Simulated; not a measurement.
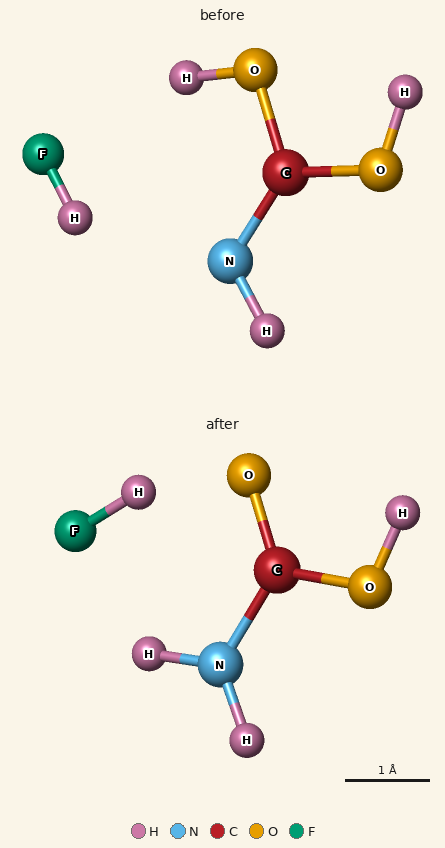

The structure of CH4FNO2 before (top) and after (bottom) a relaxation, at one scale.

Style: ball-and-stick. Shown at a tilt.

The run was meant to prepare an end point of a later path (reaction) calculation, from a guessed geometry; whether the relaxed structure still is that end point isn't judged here.

Theory: RKS PBE-D4/def2-SVP. (no spin polarisation; force threshold 0.03 eV/Å; at most 50 steps)

**Describe what moved and what it gained.**

An H atom moves most after the best rigid fit: 1.13 Å. Largest moves by element: H 1.13 Å, F 0.58 Å, C 0.19 Å, O 0.17 Å, N 0.16 Å. Among the contacts that change: H–N 2.305 → 1.031 Å, F–H 2.171 → 0.981 Å, F–H 0.922 → 1.880 Å, H–O 0.978 → 1.568 Å. New bonds form: F–H (2.17 → 0.98 Å), H–N (2.30 → 1.03 Å). Bonds break: F–H (0.92 → 1.88 Å), H–O (0.98 → 1.57 Å). Among the angles between lasting bonds that change: N–C–O 125.1° → 113.8°, C–N–H 111.3° → 121.6°, O–C–O 111.6° → 121.8°. After 20 accepted moves (22 points after the start) the energy has fallen by 104.1 kJ/mol. Largest force component: 1.5 eV/Å at the start, 0.012 eV/Å at the end. The line search rejected the trial steps at points 4, 17 of the run, counted from 0.

Run time: the PBE-D4/def2-SVP relaxation behind this (9 atoms in its input) took 42 s on 2 threads of Arm Neoverse V1, with a peak memory of 0.14 GiB. Launch command: `dft run input.yaml --threads 2 --pin off --max-ram 3072MiB --backend cpu --events-out ev --progress --plain --runs-dir out`. The host was shared, so the time is rough. The program was a development build.
